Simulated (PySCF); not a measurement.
# VNH3ClO2 (SMILES [NH2][V](=[O])([OH])[Cl]) at 3 levels

We compute a comparison of 3 runs (HF/def2-SVPD, B3LYP/STO-3G, PBE0/def2-SVP) of VNH3ClO2. The job is set up through a Python script.

Program for the calculation: PySCF 2.14.0.

### 1 Starting point

The species is VNH3ClO2 (8 atoms), meant as a singlet with charge 0. As SMILES, `[NH2][V](=[O])([OH])[Cl]`. The shape is that of a PBE0-D4/def2-TZVP optimisation. This is one conformer, not always the lowest.

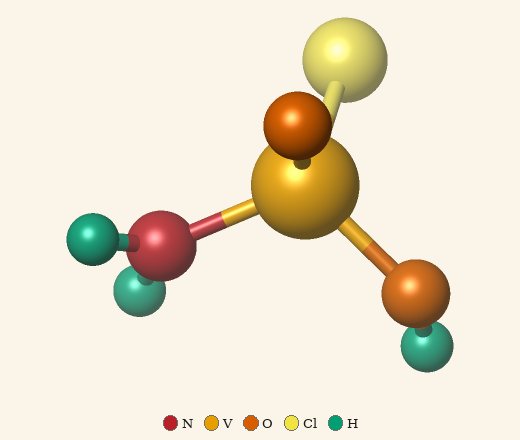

The structure, seen from a chosen angle (nitrogen red, vanadium amber, oxygen orange, chlorine yellow, hydrogen teal).

### 2 Energy and forces at HF/def2-SVPD (run 1)

input.py reads:

```python
from pyscf import gto

system = gto.M(
    atom='''
N     -0.707100     1.066000     0.159200
V      0.602700    -0.176200     0.064800
O      1.578700     0.156800     1.218100
O     -0.002000    -1.818900     0.291700
Cl     1.554100    -0.027300    -1.884800
H     -1.493500     1.099600    -0.475500
H     -0.739900     1.806800     0.843600
H     -0.700800    -2.164000    -0.272900
''',
    charge=0,
    basis='def2-svpd',
    max_memory=1860,
    verbose=3,
)

calc0 = system.RHF()
calc0.conv_tol = 1e-10
calc0.kernel()
if not calc0.converged:
    calc0 = calc0.newton().run(calc0.mo_coeff, calc0.mo_occ)

energy = calc0.e_tot
print('E = %.10f Eh' % energy)
grad = calc0.nuc_grad_method().kernel()
calc0.analyze()
```

Launch:

```console
OMP_NUM_THREADS=1 python input.py
```

The program printed:

```text
converged SCF energy = -1607.90338935762
[... 30 lines left out ...]
MO #21  energy= -1.07161222190972  occ= 2
[... 25 lines left out ...]
MO #47  energy= 0.192921566289251  occ= 0
[... 25 lines left out ...]
MO #73  energy= 0.536249267494804  occ= 0
[... 25 lines left out ...]
MO #99  energy= 1.23897315632751   occ= 0
[... 25 lines left out ...]
MO #125 energy= 2.17566215657397   occ= 0
[... 25 lines left out ...]
MO #151 energy= 4.2482395227449    occ= 0
[... 9 lines left out ...]
Dipole moment(X, Y, Z, Debye): -4.19240,  0.99452, -0.58193
```

Wall time 38 s (1 thread of Intel Xeon Platinum 8375C at 2.90GHz (Ice Lake), shared host); peak memory 0.62 GiB.

### 3 Energy and forces at B3LYP/STO-3G (run 2)

run.py reads:

```python
import pyscf.grad
from pyscf import gto, dft

molecule = gto.Mole()
molecule.atom = '''
N     -1.336225     2.014448     0.300844
V      1.138938    -0.332970     0.122454
O      2.983311     0.296309     2.301875
O     -0.003779    -3.437223     0.551233
Cl     2.936823    -0.051590    -3.561756
H     -2.822306     2.077943    -0.898565
H     -1.398208     3.414357     1.594173
H     -1.324320    -4.089367    -0.515706
'''
molecule.charge = 0
molecule.basis = 'sto-3g'
molecule.max_memory = 1860
molecule.spin = 0
molecule.verbose = 4
molecule.unit = 'bohr'
molecule.build()

mf = dft.RKS(molecule)
mf.xc = 'b3lyp'
mf.grids.level = 5
mf.conv_tol = 1e-10
mf.kernel()
if not mf.converged:
    mf = mf.newton().run(mf.mo_coeff, mf.mo_occ)

e_final = mf.e_tot
print('E = %.10f Eh' % e_final)
grad = mf.Gradients().kernel()
dip = mf.dip_moment()
pop, q = mf.mulliken_pop()
```

Launch:

```console
OMP_NUM_THREADS=1 python run.py
```

The program printed:

```text
PySCF version 2.14.0

[... 80 lines left out ...]
converged SCF energy = -1593.84097963075
[... 13 lines left out ...]
Dipole moment(X, Y, Z, Debye): -3.89757,  0.14917,  0.82207
[... 54 lines left out ...]
charge of    7H =      0.22290
```

It took 15 s on 1 thread of Intel Xeon Platinum 8375C at 2.90GHz (Ice Lake), shared host; peak memory 0.49 GiB.

### 4 Energy and gradient at PBE0/def2-SVP (run 3)

job.py reads:

```python
import pyscf.grad
from pyscf import gto, dft

mol = gto.M(
    atom='''
N     -0.707100     1.066000     0.159200
V      0.602700    -0.176200     0.064800
O      1.578700     0.156800     1.218100
O     -0.002000    -1.818900     0.291700
Cl     1.554100    -0.027300    -1.884800
H     -1.493500     1.099600    -0.475500
H     -0.739900     1.806800     0.843600
H     -0.700800    -2.164000    -0.272900
''',
    basis='def2-svp',
    verbose=3,
    max_memory=1860,
)

mf = dft.RKS(mol, xc='pbe0')
mf.grids.level = 5
mf.conv_tol = 1e-10
mf.kernel()
if not mf.converged:
    mf = mf.newton().run(mf.mo_coeff, mf.mo_occ)

e_tot = mf.e_tot
print('Final energy', e_tot)
grad = mf.Gradients().kernel()
dip = mf.dip_moment()
pop, q = mf.mulliken_pop()
```

Launch:

```console
OMP_NUM_THREADS=1 python job.py
```

The program printed:

```text
converged SCF energy = -1610.35360366744
Final energy -1610.3536036674438
[... 8 lines left out ...]
Dipole moment(X, Y, Z, Debye): -4.26437,  0.90306, -0.47724
[... 115 lines left out ...]
charge of    7H =      0.20795
```

It took 37 s on 1 thread of Intel Xeon Platinum 8375C at 2.90GHz (Ice Lake), shared host; peak memory 1.1 GiB.

### 5 The series

```tsv
run	level	integration grid	energy (Eh)	dipole moment (D)	HOMO energy (eV)	LUMO energy (eV)	wall time
1	HF/def2-SVPD	–	-1607.903389	4.35	-11.84	0.80	38 s
2	B3LYP/STO-3G	5	-1593.840980	3.99	-5.08	1.70	15 s
3	PBE0/def2-SVP	5	-1610.353604	4.38	-8.21	-2.73	37 s
```

### 6 Outcome

| quantity | value |
| --- | --- |
| run 3: total energy | -1610.35360 Eh |
| run 3: dipole moment | 4.38 D |
| run 3: HOMO energy | -8.21 eV |
| run 3: LUMO energy | -2.73 eV |
| run 3: HOMO–LUMO gap | 5.49 eV |
| run 3: largest force on an atom | 0.710 eV/Å |

The dipole moment (its size) runs from 3.99 D (B3LYP/STO-3G) to 4.38 D (PBE0/def2-SVP). The two ends differ in method and basis. The HOMO–LUMO gap runs from 5.49 eV (PBE0/def2-SVP) to 12.63 eV (HF/def2-SVPD). Totals of different functionals can't be ranked against each other. In run 2 the basis is minimal, so the values are rough. All runs together took 89 s, the longest 38 s.
